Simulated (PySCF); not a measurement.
## Electronic structure of C₅H₉NSSi₂ (SMILES S[SiH2][SiH2]c1ccccn1) in real space

```yaml
atoms:
  - { symbol: S, position_ang: [-2.6459, 2.0653, 0.4249] }
  - { symbol: Si, position_ang: [-3.0555, 0.1127, -0.3695] }
  - { symbol: Si, position_ang: [-1.1651, -0.7218, -1.4089] }
  - { symbol: C, position_ang: [0.3691, -0.3420, -0.3542] }
  - { symbol: C, position_ang: [1.4429, -1.2128, -0.1989] }
  - { symbol: C, position_ang: [2.5230, -0.8331, 0.5794] }
  - { symbol: C, position_ang: [2.5025, 0.4137, 1.1850] }
  - { symbol: C, position_ang: [1.3909, 1.2166, 0.9838] }
  - { symbol: N, position_ang: [0.3607, 0.8513, 0.2422] }
  - { symbol: H, position_ang: [-1.3239, 1.8854, 0.4726] }
  - { symbol: H, position_ang: [-3.5371, -0.7027, 0.7496] }
  - { symbol: H, position_ang: [-4.1875, 0.3219, -1.2686] }
  - { symbol: H, position_ang: [-1.2048, -2.1803, -1.5774] }
  - { symbol: H, position_ang: [-0.9037, -0.1470, -2.7346] }
  - { symbol: H, position_ang: [1.4215, -2.1758, -0.6865] }
  - { symbol: H, position_ang: [3.3670, -1.4953, 0.7125] }
  - { symbol: H, position_ang: [3.3220, 0.7533, 1.7991] }
  - { symbol: H, position_ang: [1.3152, 2.1968, 1.4378] }
```

Geometry: GFN2-xTB.

These are results of PBE0/pcSseg-1, SCF density, gas phase, non-relativistic (PySCF 2.14.0), not measurements.

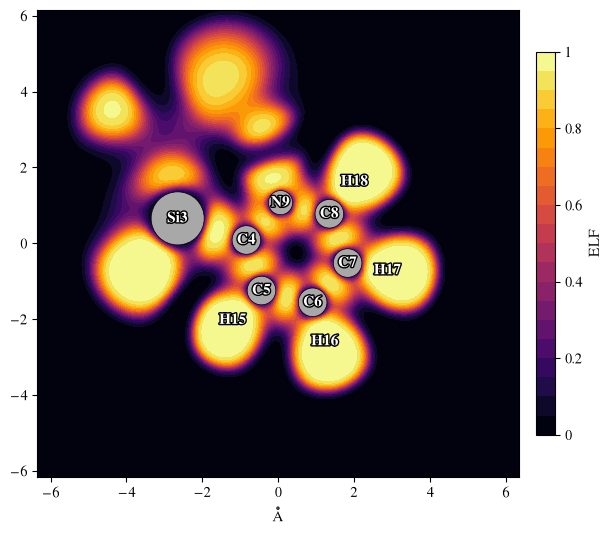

Figure 1. ELF on the plane of atoms C6, C7 and H17. Grey discs cover the atomic cores.

Describe what can be read from this map.

Answer. The plane passes through Si, C, N and H nuclei.
C–N (1.32 Å): the ELF peaks at about 0.90 between the atoms, as expected for a covalent bond.
C–C (1.38 Å): the ELF peaks at about 0.95 between the atoms: a covalent bond.
C–Si (1.90 Å): the ELF peaks at about 1 between the atoms (a shared electron pair).
C–H (1.08 Å): the ELF climbs to about 1 towards the hydrogen, as it does in any bond to H: a covalent bond by its length.
The ELF also peaks beside S1, away from the bonds: lone-pair regions.

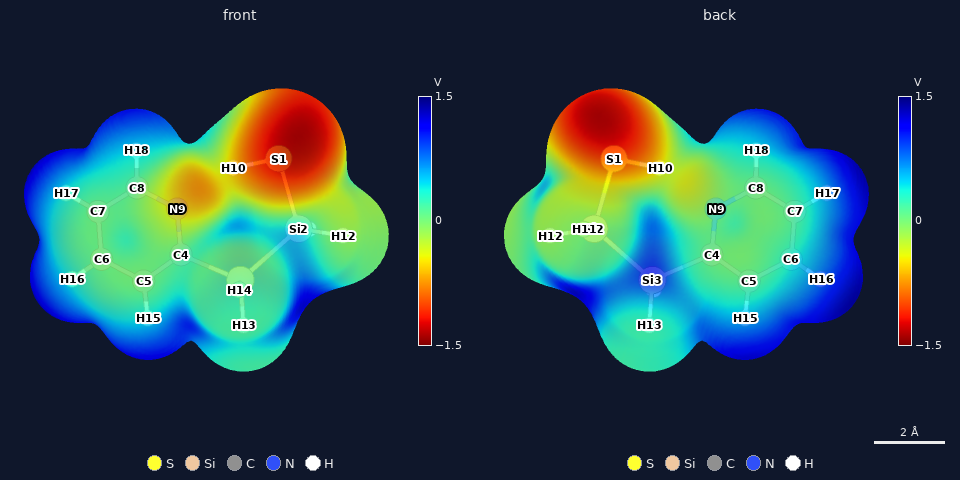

Figure 2. The molecular electrostatic potential painted on the density surface at 0.002 e/bohr³, seen from the front and from behind; the colour scale runs from red (negative) to blue (positive).

Describe the electrostatic potential map.

Answer. The most negative region (about −1.4 V) lies over S1, the most positive (about +1.4 V) over Si2, H16 and H17.

The PBE0/pcSseg-1 NMR shielding run behind this (18 atoms in its input) needed 1.7 min of wall time on one thread of Arm Neoverse N1, with a peak memory of 1 GiB. The host was shared, so the time is rough.
